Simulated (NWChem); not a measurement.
**Energy and gradient calculation, with input and output: Si2H4ClF**

System: Si2H4ClF, SMILES F[SiH2][SiH2]Cl.
Method: PBE/def2-TZVP, RKS (NWChem 7.3.0).

The geometry comes from this level: PBE0-D4/def2-TZVP.

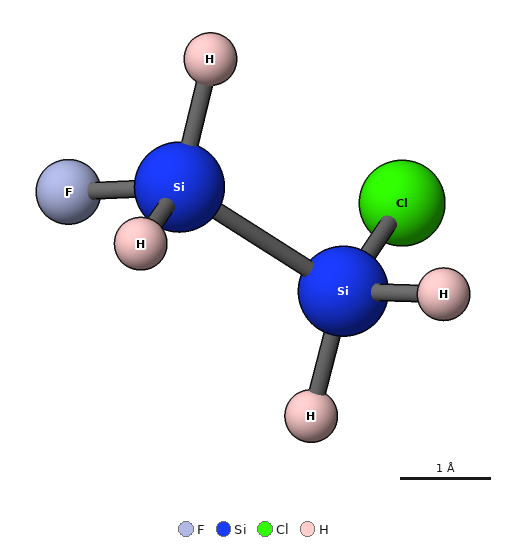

Figure 1. The input geometry (ball-and-stick view, seen at a tilt).

### Results in brief

- outcome: converged
- total energy: −1141.019839 hartree
- largest force: 0.640 eV/Å
- hardware: 1 thread of Intel Xeon @ 2.50GHz (Skylake/Cascade Lake), 16 GiB of memory available, shared host
- wall time: 2.4 min
- peak memory: 0.15 GiB

### Input
```
start a
title "ClFH4Si2"
memory total 2200 mb
charge 0

geometry noautosym nocenter noautoz
load a.xyz
end

basis spherical bse
* library def2-TZVP
end

dft
xc xpbe96 cpbe96
grid fine
convergence energy 1e-08
iterations 100
mulliken
print low
end

task dft gradient
```

### File a.xyz
```
8
ClFH4Si2
F     -1.769500     1.438200     0.046900
Si    -0.188800     1.181000     0.127500
Si     0.236500    -1.123800     0.039500
Cl    -0.336000    -1.852100    -1.800600
H      0.454900     1.880200    -1.013000
H      0.306000     1.751900     1.408000
H      1.691600    -1.373700     0.207100
H     -0.509700    -1.867300     1.084900
```

Launched with:
```bash
nwchem a.nw > a.out
```

### The program's output
```
Northwest Computational Chemistry Package (NWChem) 7.3.0
             --------------------------------------------------------

           Job information
           ---------------

    nwchem branch   = 7.3.0
    use scalapack   = T
    input           = a.nw
    prefix          = a.
    data base       = ./a.db
    status          = startup
    nproc           =        1

           Memory information
           ------------------

    heap     =     72089594 doubles =      550.0 Mbytes
    stack    =     72089599 doubles =      550.0 Mbytes
    global   =    144179200 doubles =     1100.0 Mbytes (distinct from heap & stack)
    total    =    288358393 doubles =     2200.0 Mbytes
    verify   = yes
    hardfail = no

           Directory information
           ---------------------

  0 permanent = .
  0 scratch   = .

                                NWChem Input Module
                                -------------------

                                     ClFH4Si2
                                     --------

 Scaling coordinates for geometry "geometry" by  1.889725989
 (inverse scale =  0.529177249)

                             Geometry "geometry" -> ""
                             -------------------------

 Output coordinates in angstroms (scale by  1.889725989 to convert to a.u.)

  No.       Tag          Charge          X              Y              Z
 ---- ---------------- ---------- -------------- -------------- --------------
    1 F                    9.0000    -1.76950000     1.43820000     0.04690000
    2 Si                  14.0000    -0.18880000     1.18100000     0.12750000
    3 Si                  14.0000     0.23650000    -1.12380000     0.03950000
    4 Cl                  17.0000    -0.33600000    -1.85210000    -1.80060000
    5 H                    1.0000     0.45490000     1.88020000    -1.01300000
    6 H                    1.0000     0.30600000     1.75190000     1.40800000
    7 H                    1.0000     1.69160000    -1.37370000     0.20710000
    8 H                    1.0000    -0.50970000    -1.86730000     1.08490000

      Atomic Mass
      -----------

      F                 18.998400
      Si                27.976930
      Cl                34.968850
      H                  1.007825

 Effective nuclear repulsion energy (a.u.)     269.2728465460

            Nuclear Dipole moment (a.u.)
            ----------------------------
        X                 Y               Z
 ---------------- ---------------- ----------------
   -35.9556274121   -32.7867459019   -49.4410900118

            XYZ format geometry
            -------------------
     8
 geometry
 F                    -1.76950000     1.43820000     0.04690000
 Si                   -0.18880000     1.18100000     0.12750000
 Si                    0.23650000    -1.12380000     0.03950000
 Cl                   -0.33600000    -1.85210000    -1.80060000
 H                     0.45490000     1.88020000    -1.01300000
 H                     0.30600000     1.75190000     1.40800000
 H                     1.69160000    -1.37370000     0.20710000
 H                    -0.50970000    -1.86730000     1.08490000

 ==============================================================================
                                internuclear distances
 ------------------------------------------------------------------------------
       center one      |      center two      | atomic units |  angstroms
 ------------------------------------------------------------------------------
    2 Si               |   1 F                |     3.03020  |     1.60352
    3 Si               |   2 Si               |     4.43209  |     2.34536
    4 Cl               |   3 Si               |     3.89309  |     2.06013
    5 H                |   2 Si               |     2.80544  |     1.48458
    6 H                |   2 Si               |     2.80956  |     1.48675
    7 H                |   3 Si               |     2.80792  |     1.48589
    8 H                |   3 Si               |     2.80449  |     1.48407
 ------------------------------------------------------------------------------
                         number of included internuclear distances:          7
 ==============================================================================

 ==============================================================================
                                 internuclear angles
 ------------------------------------------------------------------------------
        center 1       |       center 2       |       center 3       |  degrees
 ------------------------------------------------------------------------------
    1 F                |   2 Si               |   3 Si               |   109.54
    1 F                |   2 Si               |   5 H                |   108.26
    1 F                |   2 Si               |   6 H                |   108.05
    3 Si               |   2 Si               |   5 H                |   110.82
    3 Si               |   2 Si               |   6 H                |   110.45
    5 H                |   2 Si               |   6 H                |   109.66
    2 Si               |   3 Si               |   4 Cl               |   109.30
    2 Si               |   3 Si               |   7 H                |   109.79
    2 Si               |   3 Si               |   8 H                |   112.01
    4 Cl               |   3 Si               |   7 H                |   108.27
    4 Cl               |   3 Si               |   8 H                |   108.20
    7 H                |   3 Si               |   8 H                |   109.19
 ------------------------------------------------------------------------------
                            number of included internuclear angles:         12
 ==============================================================================

 Summary of "ao basis" -> "" (spherical)
 ------------------------------------------------------------------------------
       Tag                 Description            Shells   Functions and Types
 ---------------- ------------------------------  ------  ---------------------
 *                         def2-TZVP                  on all atoms

  pbe96 is a nonlocal functional; adding pw91lda local functional.

                                 NWChem DFT Module
                                 -----------------

                                     ClFH4Si2

                      Basis "ao basis" -> "ao basis" (spherical)
                      -----
  [basis functions not shown]

 Summary of "ao basis" -> "ao basis" (spherical)
 ------------------------------------------------------------------------------
       Tag                 Description            Shells   Functions and Types
 ---------------- ------------------------------  ------  ---------------------
 F                         def2-TZVP                11       31   5s3p2d1f
 Si                        def2-TZVP                13       37   5s5p2d1f
 Cl                        def2-TZVP                13       37   5s5p2d1f
 H                         def2-TZVP                 4        6   3s1p

  Caching 1-el integrals
   Time after variat. SCF:      1.7

     ---------------------------------------------
      Total Density - Mulliken Population Analysis
     ---------------------------------------------

    Atom       Charge   Shell Charges
 -----------   ------   -------------------------------------------------------
    1 F    9     9.51   0.77  1.20  0.61  1.01  0.31  2.38  2.36  0.86  0.00  0.01  0.00
    2 Si  14    13.36   2.00  0.59  1.39  0.86  0.45  4.11  1.73  0.48  1.13  0.34  0.12  0.11  0.04
    3 Si  14    13.53   2.00  0.59  1.39  0.87  0.46  4.11  1.73  0.48  1.25  0.41  0.09  0.12  0.02
    4 Cl  17    17.40   2.01  0.45  1.52  1.11  0.84  4.19  1.69  1.11  2.97  1.50  0.00  0.02  0.00
    5 H    1     1.06   0.23  0.54  0.28  0.01
    6 H    1     1.06   0.23  0.54  0.28  0.01
    7 H    1     1.04   0.23  0.54  0.27  0.01
    8 H    1     1.05   0.23  0.54  0.27  0.01
   Time prior to 1st pass:      1.7

           Memory utilization after 1st SCF pass:
           Heap Space remaining (MW):       36.20            36203450
          Stack Space remaining (MW):       72.09            72088532

   convergence    iter        energy       DeltaE   RMS-Dens  Diis-err    time
 ---------------- ----- ----------------- --------- --------- ---------  ------
 d= 0,ls=0.0,diis     1  -1140.9231383616 -1.41D+03  7.09D-03  1.86D+00    10.9
 d= 0,ls=0.0,diis     2  -1140.7284054426  1.95D-01  5.61D-03  3.11D+00    20.3
 d= 0,ls=0.0,diis     3  -1140.9809643569 -2.53D-01  1.47D-03  5.16D-01    29.4
 d= 0,ls=0.0,diis     4  -1141.0167630816 -3.58D-02  7.98D-04  2.01D-02    38.3
 d= 0,ls=0.0,diis     5  -1141.0191809569 -2.42D-03  2.57D-04  5.12D-03    47.6
  Resetting Diis
 d= 0,ls=0.0,diis     6  -1141.0198167064 -6.36D-04  6.94D-05  2.09D-04    56.9
 d= 0,ls=0.0,diis     7  -1141.0198371499 -2.04D-05  3.81D-05  1.76D-05    66.7
 d= 0,ls=0.0,diis     8  -1141.0198333648  3.79D-06  2.18D-05  5.93D-05    76.5
 d= 0,ls=0.0,diis     9  -1141.0198391627 -5.80D-06  3.76D-06  1.12D-06    85.9
 d= 0,ls=0.0,diis    10  -1141.0198392683 -1.06D-07  7.65D-07  5.75D-08    95.4
 d= 0,ls=0.0,diis    11  -1141.0198392737 -5.49D-09  2.22D-07  2.31D-09   105.1

         Total DFT energy =    -1141.019839273741
      One electron energy =    -2116.776917267921
           Coulomb energy =      787.997599792952
    Exchange-Corr. energy =      -81.513368344797
 Nuclear repulsion energy =      269.272846546025

 Numeric. integr. density =       58.000000132443

     Total iterative time =    103.4s

     ---------------------------------------------
      Total Density - Mulliken Population Analysis
     ---------------------------------------------

    Atom       Charge   Shell Charges
 -----------   ------   -------------------------------------------------------
    1 F    9     9.27   0.77  1.20  0.61  0.98  0.34  2.29  2.11  0.97  0.00  0.01  0.00
    2 Si  14    13.64   2.00  0.57  1.40  0.92  0.37  4.13  1.67  0.62  1.28  0.25  0.18  0.19  0.05
    3 Si  14    13.80   2.00  0.57  1.40  0.95  0.39  4.13  1.67  0.61  1.42  0.32  0.12  0.17  0.03
    4 Cl  17    17.22   2.01  0.43  1.52  1.15  0.80  4.19  1.66  1.13  2.83  1.44  0.01  0.03  0.00
    5 H    1     1.03   0.25  0.53  0.24  0.01
    6 H    1     1.03   0.25  0.53  0.25  0.01
    7 H    1     1.01   0.25  0.53  0.23  0.01
    8 H    1     1.00   0.25  0.53  0.22  0.01

     -------------------------------------------
      Total Density - Lowdin Population Analysis
     -------------------------------------------

    Atom       Charge   Shell Charges
 -----------   ------   -------------------------------------------------------
    1 F    9     8.98   0.86  1.10  0.60  0.71  0.39  2.14  2.13  1.04  0.00  0.01  0.00
    2 Si  14    13.96   2.00  0.83  1.10  0.55  0.35  3.85  1.87  0.71  1.16  0.61  0.20  0.55  0.20
    3 Si  14    14.17   2.00  0.83  1.10  0.58  0.37  3.85  1.87  0.71  1.28  0.74  0.13  0.59  0.13
    4 Cl  17    16.78   1.98  0.84  1.14  0.90  0.75  3.93  1.90  1.26  2.46  1.56  0.01  0.05  0.00
    5 H    1     1.03   0.25  0.47  0.29  0.02
    6 H    1     1.03   0.24  0.47  0.30  0.02
    7 H    1     1.03   0.24  0.47  0.29  0.03
    8 H    1     1.03   0.24  0.47  0.29  0.03

                         DFT ENERGY GRADIENTS

    atom               coordinates                        gradient
                 x          y          z           x          y          z
   1 F      -3.343870   2.717804   0.088628    0.012235  -0.002231   0.000623
   2 Si     -0.356780   2.231766   0.240940   -0.008560   0.002899  -0.000604
   3 Si      0.446920  -2.123674   0.074644   -0.000291  -0.002195  -0.001437
   4 Cl     -0.634948  -3.499962  -3.402641    0.001573   0.002301   0.005135
   5 H       0.859636   3.553063  -1.914292   -0.001698  -0.001728   0.002654
   6 H       0.578256   3.310611   2.660734   -0.001392  -0.001491  -0.003058
   7 H       3.196660  -2.595917   0.391362   -0.003494   0.000641  -0.000666
   8 H      -0.963193  -3.528685   2.050164    0.001628   0.001803  -0.002646

 Task  times  cpu:      140.6s     wall:      140.6s
 Total times  cpu:      140.6s     wall:      140.6s
```
